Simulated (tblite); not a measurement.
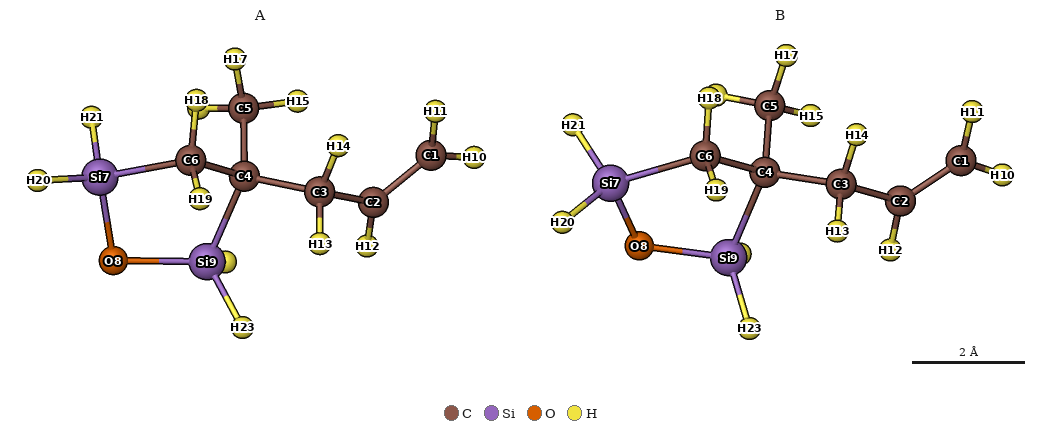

Two geometries of C6H14OSi2, drawn at one scale. One is the start of a relaxation, the other its converged end. The picture is a ball-and-stick view, seen at a tilt.

The calculation used GFN2-xTB geometry optimisation, gas phase in tblite 0.8.0. 

### Which geometry has the lower energy?

Structure B is the relaxed one. The atom that moves furthest after the best rigid fit is an H atom (0.78 Å). By element the largest moves are H 0.78 Å, O 0.35 Å, C 0.22 Å, Si 0.22 Å. Some distances before and after: C–Si 1.843 → 1.923 Å, O–Si 1.706 → 1.636 Å, C–C 1.488 → 1.531 Å, C–Si 1.869 → 1.906 Å. Bond angles that change, for instance: Si–O–Si 103.2° → 119.7°, C–C–C 115.4° → 124.8°, C–C–Si 99.6° → 108.0°. Among other motions, torsion angles change about C–C by about 25°, O–Si by about 25°, C–Si by about 20°. After 96 geometry steps the energy has fallen by 1.086 eV.

The GFN2-xTB geometry optimisation behind this (23 atoms in its input) took 0.84 s of wall time on one thread of Intel Xeon 6975P-C, with a peak memory of 0.18 GiB. The host was shared with other jobs, which can slow a run.
